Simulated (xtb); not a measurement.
## Geometry relaxation of C₁₁H₁₁W (part 1 of 4)

- system: C₁₁H₁₁W (WCp(C6H6)), multiplicity 2
- method: GFN2-xTB (xtb 6.7.1)

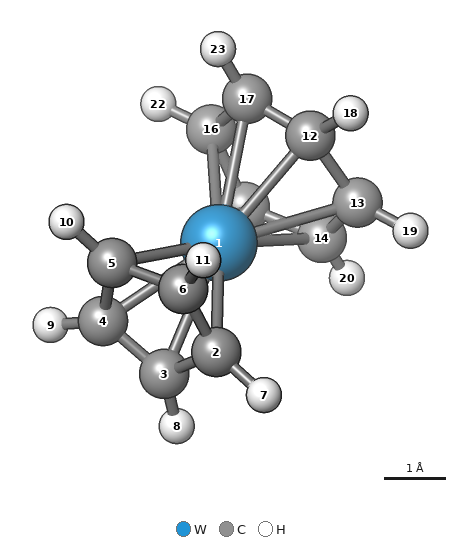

*The starting structure (ball-and-stick view, seen at a tilt; atoms are numbered from 1 in the order of the input). Sticks mark near contacts.*

Bond lengths as drawn: C–C 1.29 to 1.51 Å, C–H 0.96 to 1.16 Å and C–W 2.21 to 2.52 Å.

### Input (start.xyz)
```
23
C11H11W
W      0.00436     0.05020     0.18121
C      1.17265     0.07538     2.08898
C      0.41877    -1.15755     2.15445
C     -0.88488    -0.87875     2.09901
C     -1.01808     0.62362     2.06163
C      0.31503     1.11193     2.09208
H      2.25975     0.06270     2.30839
H      0.91296    -2.10272     2.25104
H     -1.68780    -1.52057     2.27585
H     -1.92371     1.16528     2.22623
H      0.54406     2.21983     2.16282
C      0.34199     1.31732    -1.73458
C      1.42693     0.28909    -1.81441
C      0.99225    -1.10767    -1.80914
C     -0.41286    -1.35962    -1.69329
C     -1.41542    -0.25195    -1.88124
C     -0.93081     1.13133    -1.82138
H      0.88302     2.33927    -1.82913
H      2.47210     0.47468    -1.76615
H      1.56540    -1.86583    -1.92286
H     -0.88497    -2.38723    -1.81988
H     -2.43092    -0.44603    -1.89036
H     -1.66350     1.87802    -1.83673
```

Command:
```bash
xtb start.xyz --opt crude --gfn2 -c 0 -u 1 > start.out
```

### The program's output
```
* xtb version 6.7.1
   ID    Z sym.   atoms
    1   74 W      1
    2    6 C      2-6, 12-17
    3    1 H      7-11, 18-23

           -------------------------------------------------
          |                Calculation Setup                |
           -------------------------------------------------

          program call               : xtb start.xyz --opt crude --gfn2 -c 0 -u 1
          coordinate file            : start.xyz
          omp threads                :                     1

           -------------------------------------------------
          |                 G F N 2 - x T B                 |
           -------------------------------------------------

      * Hamiltonian:
        H0-scaling (s, p, d)           1.850000    2.230000    2.230000
        zeta-weighting                 0.500000
      * Dispersion:
        s8                             2.700000
        a1                             0.520000
        a2                             5.000000
        s9                             5.000000
      * Repulsion:
        kExp                           1.500000    1.000000
        rExp                           1.000000
      * Coulomb:
        alpha                          2.000000
        third order                    shell-resolved
        anisotropic                    true
        a3                             3.000000
        a5                             4.000000
        cn-shift                       1.200000
        cn-exp                         4.000000
        max-rad                        5.000000

          ...................................................
          :                      SETUP                      :
          :.................................................:
          :  # basis functions                  65          :
          :  # atomic orbitals                  64          :
          :  # shells                           36          :
          :  # electrons                        61          :
          :  max. iterations                   250          :
          :  Hamiltonian                  GFN2-xTB          :
          :  restarted?                      false          :
          :  GBSA solvation                  false          :
          :  PC potential                    false          :
          :  electronic temp.          300.0000000     K    :
          :  accuracy                    1.0000000          :
          :  -> integral cutoff          0.2500000E+02      :
          :  -> integral neglect         0.1000000E-07      :
          :  -> SCF convergence          0.1000000E-05 Eh   :
          :  -> wf. convergence          0.1000000E-03 e    :
          :  Broyden damping             0.4000000          :
          :  net charge                          0          :
          :  unpaired electrons                  1          :
          ...................................................

 iter      E             dE          RMSdq      gap      omega  full diag
   1    -25.2539897 -0.252540E+02  0.156E+01    3.13       0.0  T
   2    -21.2862739  0.396772E+01  0.150E+01    0.58       1.0  T
   3    -28.5934688 -0.730719E+01  0.390E+01    0.84       1.0  T
   4    -31.2301247 -0.263666E+01  0.126E+01    0.90       1.0  T
   5    -31.7664487 -0.536324E+00  0.918E+00    1.43       1.0  T
   6    -31.8717079 -0.105259E+00  0.347E+00    2.51       1.0  T
   7    -31.8299354  0.417725E-01  0.436E+00    2.46       1.0  T
   8    -31.9081697 -0.782343E-01  0.295E+00    2.28       1.0  T
   9    -31.9374462 -0.292765E-01  0.308E+00    2.27       1.0  T
  10    -32.0060278 -0.685816E-01  0.195E+00    2.18       1.0  T
  11    -32.0848089 -0.787811E-01  0.249E+00    1.64       1.0  T
  12    -32.0938785 -0.906965E-02  0.186E+00    1.62       1.0  T
  13    -32.1039012 -0.100227E-01  0.803E-01    1.71       1.0  T
  14    -32.0879940  0.159073E-01  0.204E+00    1.62       1.0  T
  15    -32.1062270 -0.182331E-01  0.377E-01    1.70       1.0  T
  16    -32.1065312 -0.304135E-03  0.265E-01    1.71       1.0  T
  17    -32.1066945 -0.163339E-03  0.167E-01    1.70       1.0  T
  18    -32.1066781  0.164354E-04  0.182E-01    1.70       1.0  T
  19    -32.1067845 -0.106402E-03  0.814E-02    1.71       1.0  T
  20    -32.1068102 -0.256968E-04  0.240E-02    1.71       1.0  T
  21    -32.1068121 -0.193068E-05  0.877E-03    1.71       2.4  T
  22    -32.1068124 -0.349770E-06  0.405E-03    1.71       5.1  T
  23    -32.1068125 -0.563555E-07  0.245E-03    1.71       8.5  T
  24    -32.1068125 -0.230086E-07  0.121E-04    1.71     172.9  T
  25    -32.1068125  0.636398E-09  0.417E-04    1.71      50.0  T

   *** convergence criteria satisfied after 25 iterations ***

         #    Occupation            Energy/Eh            Energy/eV
      -------------------------------------------------------------
         1        2.0000           -0.7071004             -19.2412
       ...           ...                  ...                  ...
        25        2.0000           -0.4184880             -11.3876
        26        2.0000           -0.3987959             -10.8518
        27        2.0000           -0.3897131             -10.6046
        28        2.0000           -0.3690454             -10.0422
        29        1.9985           -0.3086511              -8.3988
        30        1.8114           -0.3038806              -8.2690
        31        1.1901           -0.3011173              -8.1938 (HOMO)
        32                         -0.2383062              -6.4846 (LUMO)
        33                         -0.2141532              -5.8274
        34                         -0.2007032              -5.4614
        35                         -0.1890667              -5.1448
        36                         -0.1390249              -3.7831
       ...                                ...                  ...
        64                          4.1536699             113.0271
      -------------------------------------------------------------
                  HL-Gap            0.0628111 Eh            1.7092 eV
             Fermi-level           -0.2861029 Eh           -7.7853 eV

 SCC (total)                   0 d,  0 h,  0 min,  0.055 sec
 SCC setup                      ...        0 min,  0.000 sec (  0.465%)
 Dispersion                     ...        0 min,  0.000 sec (  0.643%)
 classical contributions        ...        0 min,  0.000 sec (  0.170%)
 integral evaluation            ...        0 min,  0.008 sec ( 14.148%)
 iterations                     ...        0 min,  0.035 sec ( 62.886%)
 molecular gradient             ...        0 min,  0.012 sec ( 20.836%)
 printout                       ...        0 min,  0.000 sec (  0.785%)

         :::::::::::::::::::::::::::::::::::::::::::::::::::::
         ::                     SUMMARY                     ::
         :::::::::::::::::::::::::::::::::::::::::::::::::::::
         :: total energy             -31.539528634997 Eh    ::
         :: gradient norm              0.370261621558 Eh/a0 ::
         :: HOMO-LUMO gap              1.709176944763 eV    ::
         ::.................................................::
         :: SCC energy               -32.106554228356 Eh    ::
         :: -> isotropic ES           -0.012653701223 Eh    ::
         :: -> anisotropic ES          0.001971519567 Eh    ::
         :: -> anisotropic XC          0.016583030049 Eh    ::
         :: -> dispersion             -0.022031708646 Eh    ::
         :: repulsion energy           0.567025593359 Eh    ::
         :: add. restraining           0.000000000000 Eh    ::
         :: total charge               0.000000000000 e     ::
         :::::::::::::::::::::::::::::::::::::::::::::::::::::

      -----------------------------------------------------------
     |                   =====================                   |
     |                        A N C O P T                        |
     |                   =====================                   |
     |               Approximate Normal Coordinate               |
     |                Rational Function Optimizer                |
      -----------------------------------------------------------
      -----------------------------------------------------------
     |                   =====================                   |
     |                        A N C O P T                        |
     |                   =====================                   |
     |               Approximate Normal Coordinate               |
     |                Rational Function Optimizer                |
      -----------------------------------------------------------

          ...................................................
          :                      SETUP                      :
          :.................................................:
          :   optimization level             crude          :
          :   max. optcycles                   200          :
          :   ANC micro-cycles                  20          :
          :   degrees of freedom                63          :
          :.................................................:
          :   RF solver                   davidson          :
          :   write xtbopt.log                true          :
          :   linear?                        false          :
          :   energy convergence         0.5000000E-03 Eh   :
          :   grad. convergence          0.1000000E-01 Eh/α :
          :   maxmium RF displ.          1.0000000          :
          :   Hlow (freq-cutoff)         0.1000000E-01      :
          :   Hmax (freq-cutoff)         5.0000000          :
          :   S6 in model hess.         20.0000000          :
          ...................................................

generating ANC from exact Hessian ...
Using Lindh-Hessian (1995)
 Shifting diagonal of input Hessian by    9.6451166841926700E-003
 Lowest  eigenvalues of input Hessian
    0.000000    0.000000    0.000000    0.000000    0.000000    0.000000
    0.010000    0.010432    0.010528    0.017543    0.018239    0.019122
    0.022218    0.024113    0.030296    0.031903    0.032756    0.040375
 Highest eigenvalues
    1.656176    1.674817    1.747904    1.892876    1.967871    2.109259

........................................................................
.............................. CYCLE    1 ..............................
........................................................................

 iter      E             dE          RMSdq      gap      omega  full diag
   1    -32.1068125 -0.321068E+02  0.568E-05    1.71       0.0  T
   2    -32.1068125  0.103238E-07  0.162E-03    1.71      12.9  T
   3    -32.1068125 -0.101158E-07  0.221E-04    1.71      94.5  T
   4    -32.1068125 -0.217199E-09  0.164E-05    1.71    1273.6  T
     SCC iter.                  ...        0 min,  0.007 sec
     gradient                   ...        0 min,  0.014 sec
 * total energy  :   -31.5395286 Eh     change       -0.7144649E-09 Eh
   gradient norm :     0.3702615 Eh/α   predicted     0.0000000E+00 (-100.00%)
   displ. norm   :     0.3527476 α      lambda       -0.9835726E-01
   maximum displ.:     0.1235054 α      in ANC's #41, #60, #29, ...

........................................................................
.............................. CYCLE    2 ..............................
........................................................................

 iter      E             dE          RMSdq      gap      omega  full diag
   1    -32.1213959 -0.321214E+02  0.107E+00    2.23       0.0  T
   2    -31.9766690  0.144727E+00  0.754E+00    2.11       1.0  T
   3    -32.1149451 -0.138276E+00  0.196E+00    2.16       1.0  T
   4    -32.1225253 -0.758026E-02  0.804E-01    2.19       1.0  T
   5    -32.0507958  0.717295E-01  0.417E+00    2.16       1.0  T
   6    -32.1239355 -0.731396E-01  0.418E-01    2.23       1.0  T
   7    -32.1177008  0.623465E-02  0.121E+00    2.17       1.0  T
   8    -32.1232541 -0.555324E-02  0.472E-01    2.16       1.0  T
   9    -32.1250297 -0.177564E-02  0.111E-01    2.21       1.0  T
  10    -32.1250274  0.234427E-05  0.123E-01    2.20       1.0  T
  11    -32.1250656 -0.382857E-04  0.731E-02    2.20       1.0  T
  12    -32.1250964 -0.307871E-04  0.255E-02    2.20       1.0  T
  13    -32.1251019 -0.552122E-05  0.211E-02    2.20       1.0  T
  14    -32.1251033 -0.131933E-05  0.121E-02    2.20       1.7  T
  15    -32.1251039 -0.614221E-06  0.615E-03    2.20       3.4  T
  16    -32.1251041 -0.199495E-06  0.507E-03    2.20       4.1  T
  17    -32.1251042 -0.126103E-06  0.232E-03    2.20       9.0  T
  18    -32.1251042 -0.367265E-07  0.714E-04    2.20      29.2  T
  19    -32.1251042 -0.325913E-08  0.158E-04    2.20     131.7  T
     SCC iter.                  ...        0 min,  0.028 sec
     gradient                   ...        0 min,  0.012 sec
 * total energy  :   -31.6040203 Eh     change       -0.6449164E-01 Eh
   gradient norm :     0.1344398 Eh/α   predicted    -0.5530696E-01 ( -14.24%)
   displ. norm   :     0.2747933 α      lambda       -0.2345081E-01
   maximum displ.:     0.0777409 α      in ANC's #36, #11, #3, ...

........................................................................
.............................. CYCLE    3 ..............................
........................................................................

 iter      E             dE          RMSdq      gap      omega  full diag
   1    -32.1398588 -0.321399E+02  0.937E-01    2.48       0.0  T
   2    -32.0692556  0.706033E-01  0.510E+00    2.42       1.0  T
   3    -32.1306654 -0.614099E-01  0.162E+00    2.47       1.0  T
   4    -32.1222744  0.839105E-02  0.226E+00    2.47       1.0  T
   5    -32.1389777 -0.167033E-01  0.112E+00    2.48       1.0  T
   6    -32.1401301 -0.115243E-02  0.693E-01    2.47       1.0  T
   7    -32.1420447 -0.191463E-02  0.253E-01    2.47       1.0  T
   8    -32.1422738 -0.229051E-03  0.131E-01    2.49       1.0  T
   9    -32.1421850  0.887952E-04  0.156E-01    2.47       1.0  T
  10    -32.1423496 -0.164603E-03  0.565E-02    2.47       1.0  T
  11    -32.1423735 -0.239256E-04  0.318E-02    2.48       1.0  T
  12    -32.1423769 -0.334163E-05  0.979E-03    2.48       2.1  T
  13    -32.1423773 -0.458786E-06  0.936E-03    2.48       2.2  T
  14    -32.1423776 -0.233659E-06  0.347E-03    2.48       6.0  T
  15    -32.1423776 -0.794313E-07  0.294E-03    2.48       7.1  T
  16    -32.1423777 -0.377660E-07  0.186E-03    2.48      11.2  T
  17    -32.1423777 -0.148249E-07  0.118E-03    2.48      17.6  T
  18    -32.1423777 -0.800596E-08  0.287E-04    2.48      72.6  T
  19    -32.1423777 -0.808178E-09  0.563E-05    2.48     370.3  T
     SCC iter.                  ...        0 min,  0.032 sec
     gradient                   ...        0 min,  0.022 sec
 * total energy  :   -31.6162501 Eh     change       -0.1222985E-01 Eh
   gradient norm :     0.0291347 Eh/α   predicted    -0.1261081E-01 (   3.12%)
   displ. norm   :     0.2218757 α      lambda       -0.3373886E-02
   maximum displ.:     0.1152944 α      in ANC's #14, #3, #13, ...

........................................................................
.............................. CYCLE    4 ..............................
........................................................................

 iter      E             dE          RMSdq      gap      omega  full diag
   1    -32.1403455 -0.321403E+02  0.325E-01    2.47       0.0  T
   2    -32.0975808  0.427647E-01  0.376E+00    2.44       1.0  T
   3    -32.1158877 -0.183069E-01  0.238E+00    2.46       1.0  T
   4    -32.1377234 -0.218357E-01  0.790E-01    2.46       1.0  T
   5    -32.1396865 -0.196308E-02  0.461E-01    2.47       1.0  T
   6    -32.1396534  0.331271E-04  0.582E-01    2.48       1.0  T
   7    -32.1404423 -0.788901E-03  0.176E-01    2.47       1.0  T
   8    -32.1403031  0.139198E-03  0.164E-01    2.46       1.0  T
   9    -32.1405615 -0.258460E-03  0.578E-02    2.48       1.0  T
  10    -32.1405916 -0.300151E-04  0.202E-02    2.47       1.0  T
  11    -32.1405925 -0.918465E-06  0.192E-02    2.47       1.1  T
  12    -32.1405941 -0.158333E-05  0.104E-02    2.47       2.0  T
  13    -32.1405948 -0.715531E-06  0.485E-03    2.47       4.3  T
  14    -32.1405949 -0.121090E-06  0.312E-03    2.47       6.7  T
  15    -32.1405949 -0.543380E-07  0.188E-03    2.47      11.1  T
  16    -32.1405950 -0.282286E-07  0.720E-04    2.47      29.0  T
  17    -32.1405950 -0.439899E-08  0.183E-04    2.47     113.8  T
     SCC iter.                  ...        0 min,  0.038 sec
     gradient                   ...        0 min,  0.024 sec
 * total energy  :   -31.6172744 Eh     change       -0.1024225E-02 Eh
   gradient norm :     0.0193432 Eh/α   predicted    -0.1770040E-02 (  72.82%)
   displ. norm   :     0.1173422 α      lambda       -0.1156428E-02
   maximum displ.:     0.0581147 α      in ANC's #3, #6, #13, ...
```

Run time: the xtb run behind this (23 atoms in its input) took 0.53 s of wall time on one thread of Intel Xeon at 2.5 GHz (Skylake/Cascade Lake). The host was shared, so the time is rough.
